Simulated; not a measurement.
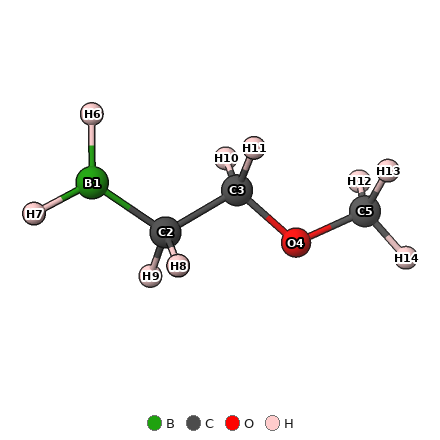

The system is C3H9BO, SMILES BCCOC; the picture shows the reference structure. 
- First axis: angle C3–O4–C5 (carried through 180). Second axis: change of the bonds O4–C3, O4–C5, all alike.
- Nothing is relaxed (all other coordinates rigid).
- The grid has 15 × 15 points.
- Points are written as (first, second).
- All energies are given in kJ/mol relative to the relaxed molecule at the same level.
- Level of theory: RHF/def2-SVP.

Its coordinates:

```yaml
atoms:
  - { symbol: B, position_ang: [-1.0783, 2.0292, 1.1100] }
  - { symbol: C, position_ang: [-1.0721, 0.7462, 0.1999] }
  - { symbol: C, position_ang: [0.2377, -0.0056, 0.0733] }
  - { symbol: O, position_ang: [0.0654, -1.1054, -0.7597] }
  - { symbol: C, position_ang: [1.1945, -1.8805, -0.9604] }
  - { symbol: H, position_ang: [-0.0965, 2.4102, 1.6931] }
  - { symbol: H, position_ang: [-2.0930, 2.6600, 1.2368] }
  - { symbol: H, position_ang: [-1.8503, 0.0667, 0.5707] }
  - { symbol: H, position_ang: [-1.4264, 1.0363, -0.7974] }
  - { symbol: H, position_ang: [1.0168, 0.6547, -0.3298] }
  - { symbol: H, position_ang: [0.5850, -0.3321, 1.0624] }
  - { symbol: H, position_ang: [2.0044, -1.3067, -1.4257] }
  - { symbol: H, position_ang: [1.5717, -2.3009, -0.0209] }
  - { symbol: H, position_ang: [0.9282, -2.7014, -1.6235] }
```

Range: angle C3–O4–C5 (carried through 180) from 97.4 to 262.6°; change of the bonds O4–C3, O4–C5, all alike from −0.153 to 0.236 Å.

> What landscape does the calculation give?

The lowest grid point is at (121.0°, −0.014 Å), 3.6 kJ/mol from the relaxed molecule at the same level. There is a further well near (227.2°, 0.014 Å) (57 kJ/mol above the lowest at that grid point). The highest grid point, (262.6°, −0.153 Å), lies 1228 kJ/mol above the lowest. On the interpolated surface the easiest way out of the lowest well to the well at about (230°, 0.01 Å) passes a barrier of about 141 kJ/mol. Round the minimum the valley is somewhat tilted: raising the first coordinate shifts the best value of the second coordinate downwards (coupling k₁₂/√(k₁₁k₂₂) about 0.2).

```csv
"second ↓, first →",97.4,109.2,121.0,132.8,144.6,156.4,168.2,180.0,191.8,203.6,215.4,227.2,239.0,250.8,262.6
0.236,160,146,157,183,218,256,286,301,295,271,236,203,189,230,432
0.208,135,119,129,155,190,228,259,274,268,243,209,176,164,214,437
0.180,112,93,102,128,164,202,232,247,241,217,183,151,141,200,446
0.153,93,71,79,105,141,178,209,224,218,193,159,128,122,190,459
0.125,75,50,57,82,118,156,186,201,195,171,137,107,105,185,479
0.097,61,32,38,63,99,136,167,181,175,151,117,89,91,183,505
0.069,51,19,22,47,82,120,150,164,158,134,101,75,82,188,539
0.042,47,9,11,35,70,108,138,152,146,122,90,65,78,199,580
0.014,47,5,4,27,63,100,130,143,137,114,82,60,80,217,632
−0.014,55,6,4,26,60,97,127,140,134,111,81,62,89,243,695
−0.042,70,15,10,30,65,101,130,143,137,115,86,70,106,280,770
−0.069,93,32,23,42,76,112,140,154,148,126,98,87,132,326,856
−0.097,128,58,46,64,96,132,160,173,167,146,120,113,169,386,961
−0.125,175,97,80,96,127,162,190,202,197,176,153,152,220,460,1085
−0.153,237,148,127,140,171,205,231,244,238,219,199,203,285,552,1231
```

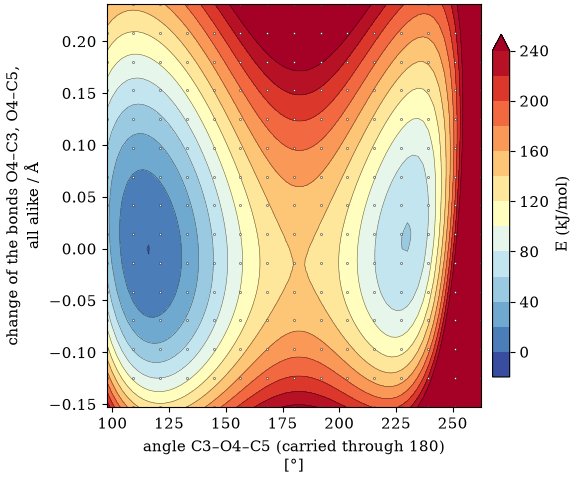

The picture shows filled contours, dots at the grid points, one colour for all values above the top of the scale. Between grid points the surface is interpolated.

Time for the 225 points that were run: 16 min on 1 thread of Intel(R) Xeon(R) Platinum 8259CL CPU @ 2.50GHz (Skylake/Cascade Lake), on a shared host.
